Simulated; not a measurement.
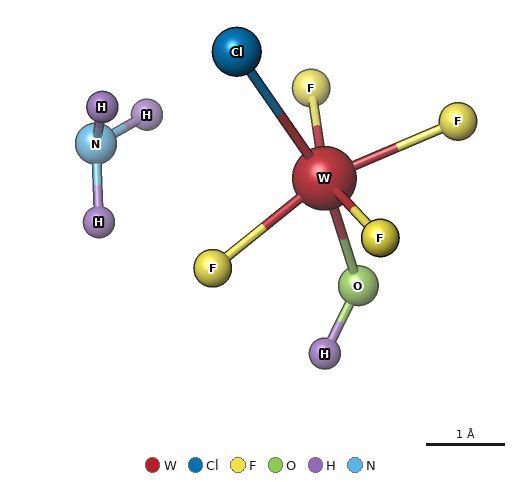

This is the input geometry for a relaxation of WNH4OClF4. Style: ball-and-stick. Shown at a tilt.

The run was meant to prepare an end point of a later path (reaction) calculation, from a guessed geometry; whether the relaxed structure still is that end point isn't judged here.

These are results of RKS PBE/def2-SVP, not measurements.

The input:
```yaml
crystal:
  periodic: [false, false, false]
  atoms:
    - { symbol: W, position_ang: [-0.053091, -0.161759, 0.068987] }
    - { symbol: Cl, position_ang: [-0.340685, -0.063882, 2.418704] }
    - { symbol: F, position_ang: [1.743868, -0.629746, 0.391624] }
    - { symbol: F, position_ang: [-0.537893, 1.675842, 0.055734] }
    - { symbol: F, position_ang: [-1.902992, -0.368867, -0.177673] }
    - { symbol: F, position_ang: [-0.188516, -2.013424, -0.183987] }
    - { symbol: O, position_ang: [0.400307, 0.199597, -1.721693] }
    - { symbol: H, position_ang: [0.231139, 1.029298, -2.21234] }
    - { symbol: "N", position_ang: [2.043344, 2.107756, 1.199025] }
    - { symbol: H, position_ang: [2.644941, 1.352997, 0.871098] }
    - { symbol: H, position_ang: [1.575995, 2.610667, 0.446161] }
    - { symbol: H, position_ang: [1.374783, 1.787121, 1.92496] }
basis:
  gaussian: { orbitals: def2-SVP }
hamiltonian:
  xc: pbe
relax:
  f_tol: 0.03
  max_steps: 50
```

Run as
```bash
dft run input.yaml --threads 4 --pin off --max-ram 5120MiB --backend cpu --events-out ev --progress --plain --runs-dir out
```

**What does the optimiser find from here?**

The energy falls by 33.3 kJ/mol in 15 geometry steps. Largest force component: 0.59 eV/Å at the start, 0.022 eV/Å at the end. The largest move after the best rigid fit is that of H12, 0.73 Å. By element the largest moves are H 0.73 Å, O 0.65 Å, N 0.63 Å, F 0.42 Å, W 0.31 Å, Cl 0.29 Å. Among the contacts that change: W1–N9 3.290 → 4.183 Å, W1–Cl2 2.369 → 2.317 Å, W1–F4 1.901 → 1.888 Å, N9–H10 1.019 → 1.029 Å. Bond angles that change, for instance: F3–W1–F4 119.0° → 90.8°, F4–W1–F6 159.4° → 178.2°, F3–W1–F5 159.1° → 176.0°.

Step by step:

```json
{"step": "0", "E − E(0), kJ/mol": "0.00", "largest force component, eV/Å": "0.5872"}
{"step": "1", "E − E(0), kJ/mol": "-6.81", "largest force component, eV/Å": "0.2974"}
{"step": "2", "E − E(0), kJ/mol": "-11.70", "largest force component, eV/Å": "0.4201"}
{"step": "3", "E − E(0), kJ/mol": "-18.13", "largest force component, eV/Å": "0.4683"}
{"step": "4", "E − E(0), kJ/mol": "-25.17", "largest force component, eV/Å": "0.9474"}
{"step": "5", "E − E(0), kJ/mol": "-26.80", "largest force component, eV/Å": "0.6591"}
{"step": "6", "E − E(0), kJ/mol": "-29.79", "largest force component, eV/Å": "0.4845"}
{"step": "7", "E − E(0), kJ/mol": "-31.96", "largest force component, eV/Å": "0.4104"}
{"step": "8", "E − E(0), kJ/mol": "-32.64", "largest force component, eV/Å": "0.1719"}
{"step": "9", "E − E(0), kJ/mol": "-32.91", "largest force component, eV/Å": "0.0886"}
{"step": "10", "E − E(0), kJ/mol": "-33.04", "largest force component, eV/Å": "0.0589"}
{"step": "11", "E − E(0), kJ/mol": "-33.18", "largest force component, eV/Å": "0.0638"}
{"step": "12", "E − E(0), kJ/mol": "-33.24", "largest force component, eV/Å": "0.0500"}
{"step": "13", "E − E(0), kJ/mol": "-33.26", "largest force component, eV/Å": "0.0506"}
{"step": "14", "E − E(0), kJ/mol": "-33.30", "largest force component, eV/Å": "0.0711"}
{"step": "15", "E − E(0), kJ/mol": "-33.35", "largest force component, eV/Å": "0.0218"}
```

The structure at the end:

```xyz
12

W    -0.2481   -0.3092   -0.1192
Cl   -0.4515   -0.2017    2.1868
F     1.6173   -0.3448    0.1059
F    -0.2381    1.5785   -0.1211
F    -2.1166   -0.3461   -0.2367
F    -0.2474   -2.1746   -0.1745
O    -0.0661   -0.1779   -1.9793
H     0.0461    0.5302   -2.6421
N     2.3791    2.4557    1.5979
H     2.7969    1.6612    1.0942
H     1.6435    2.8186    0.9762
H     1.8762    2.0357    2.3924
```

After the run, drawn alike:

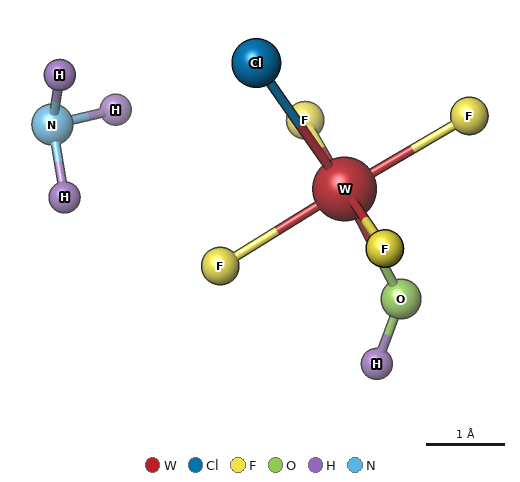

Limits of the set-up: the start holds two separate molecules, 2.2 Å apart at their closest, whose relative position is a soft coordinate and is computed without a dispersion correction.

Time and hardware: the PBE/def2-SVP relaxation behind this (12 atoms in its input) took 50 s (wall time) on 4 threads of Intel Xeon Platinum 8175M (Skylake/Cascade Lake), with a peak memory of 0.26 GiB. The host was shared with other jobs. The program was a development build.
